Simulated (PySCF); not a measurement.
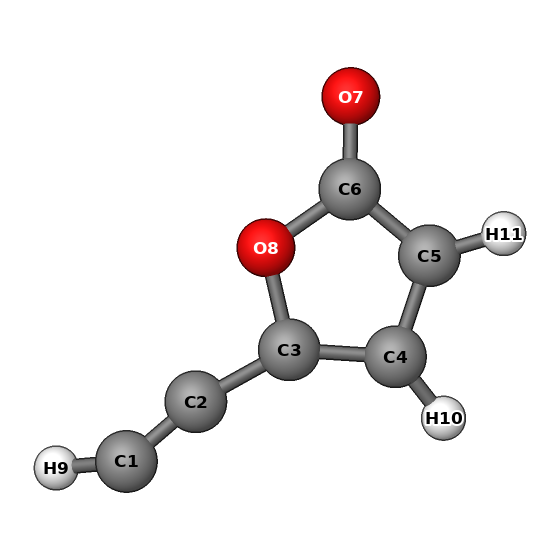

The questions are on isotropic NMR shieldings of the C atoms. State: charge −1, singlet. Geometry: a frame of a GFN2-xTB molecular-dynamics simulation, not a minimum. Properties computed with GIAO PBE0/pcSseg-1 NMR shielding, non-relativistic, gas phase (PySCF 2.14.0).

Which C atom is the most shielded (lowest chemical shift)?

C5 (100.2 ppm).

Which C atom is the least shielded (highest chemical shift)?

C6 (12.4 ppm).

How wide is the range of C shifts?

87.8 ppm.

Give the isotropic NMR shieldings of the C atoms atom by atom.

```csv
atom,σ (ppm)
C1,97.1
C2,69.4
C3,61.1
C4,59.2
C5,100.2
C6,12.4
```

Timing: the PBE0/pcSseg-1 NMR shielding run behind this (11 atoms in its input) took 36 s of wall time on one thread (processor not recorded).
